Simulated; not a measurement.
**PmBi: density, localisation and related maps**

```
Pm Bi
1.0
     7.24122    0.00000    0.00000
     0.00000    0.00000   -7.24122
     0.00000    7.24122    0.00000
Pm Bi
4 4
Direct
  0.50000 0.50000 0.00000
  0.00000 0.50000 0.50000
  0.00000 0.00000 0.00000
  0.50000 0.00000 0.50000
  0.25000 0.75000 0.25000
  0.75000 0.75000 0.75000
  0.75000 0.25000 0.25000
  0.25000 0.25000 0.75000
```

Space group F-43m; started from the zincblende prototype, which need not be the ambient phase; the SCF solution may not be the lowest one; Hubbard U of 6 eV on Pm f only; spin-polarised.

These are results of an electronic-structure code, DFT PBE+U, scalar-relativistic, plane waves, PAW, not measurements.

In a PAW calculation such maps are meaningful between the atoms, not at the nuclei.

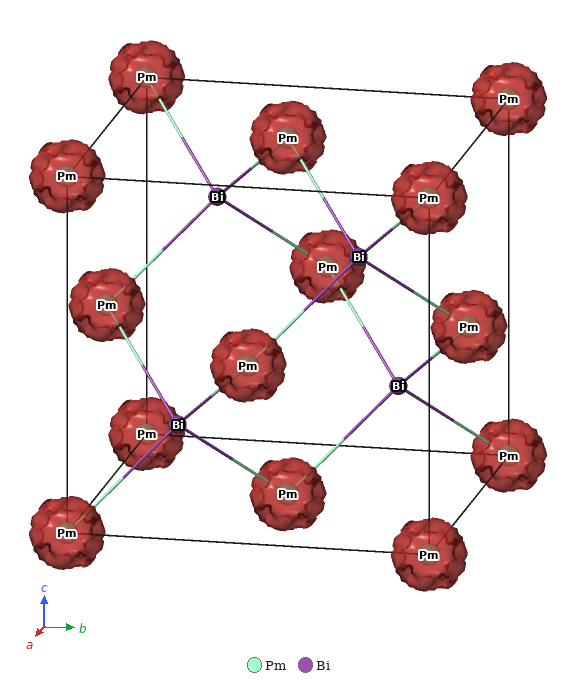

Figure 1. Isosurface of the spin density (up minus down) at +0.6 e/Å³ (red), seen slightly off an axis. Sticks mark near contacts.

**Where is the spin, and how is it ordered?**

The largest spin moments sit on Pm: +4.0 μB (×4) in one cell of 8 atoms, with smaller moments on other sites: Bi (up to −0.05 μB): parallel main moments, as they must be, since the calculation's own cell holds one magnetic site. The cell of the calculation (2 atoms) carries 4.0 μB of net spin moment.

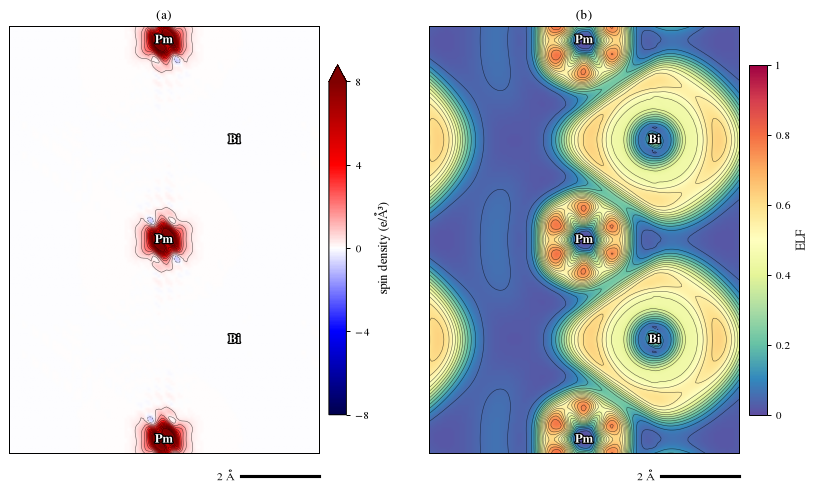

Figure 2. (a) magnetisation density (up minus down); (b) electron localisation function on the (011) plane of the conventional cell.

**What do the fields say about this system?**

- The plane passes through Pm and Bi nuclei.
- Pm–Bi (3.14 Å): the ELF peaks at about 0.55 in the valence shell of Bi, 1.4 Å from its nucleus, and drops to about 0.20 between the two atoms (no localised pair shows between them).
- The features right at Pm lie inside the PAW spheres, where the map follows smoothed inner orbitals and isn't to be read closely.

**Which way does charge flow, and how much by Bader's partition?**

Electrons move from Pm towards Bi. Bader charges: Pm +1.46 and Bi −1.46 e.

The PBE+U single point behind this (2 atoms in its input) took 2.7 min (wall time) on 2 threads of Arm Neoverse V2, with a peak memory of 1.8 GiB. Command: `dft run input.yaml --threads 2 --pin off --max-ram 2662MiB --backend cpu --events-out ev --progress --plain --runs-dir out`. The host was shared with other jobs. The program was a development build.
